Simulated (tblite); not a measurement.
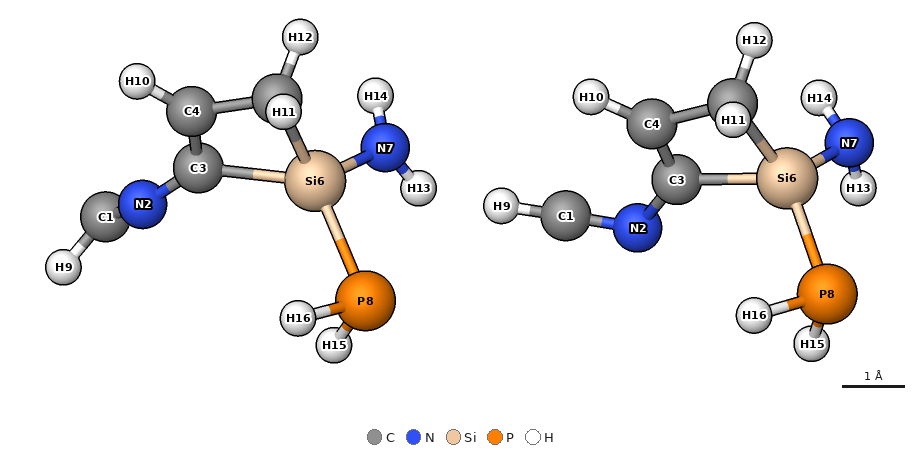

Two geometries of C$_{4}$H$_{8}$N$_{2}$PSi (multiplicity 2), drawn at one scale. One is the start of a relaxation, the other its converged end. Style: ball-and-stick. Shown at a tilt.

Computed with GFN2-xTB geometry optimisation, gas phase in tblite. 

**Which of the two is the end point?**

The left one is the relaxed one. After 109 geometry steps the energy has fallen by 168.1 kJ/mol. An H atom moves most after the best rigid fit: 1.18 Å. Largest moves by element: H 1.18 Å, N 0.86 Å, C 0.45 Å, Si 0.23 Å, P 0.21 Å. Near-neighbour distances that change, for instance: C–N 1.480 → 1.303 Å, P–Si 2.158 → 2.248 Å, C–Si 1.867 → 1.927 Å, C–C 1.552 → 1.499 Å. Bond angles that change, for instance: N–C–H 179.2° → 123.0°, C–N–C 112.2° → 153.0°, Si–N–H 108.7° → 120.9°. Among other motions, torsion angles change about C–N by about 105°.

Time and hardware: the GFN2-xTB geometry optimisation behind this (16 atoms in its input) took 0.76 s on one thread of Arm Neoverse V2, with a peak memory of 0.18 GiB. The host was shared with other jobs, which can slow a run.
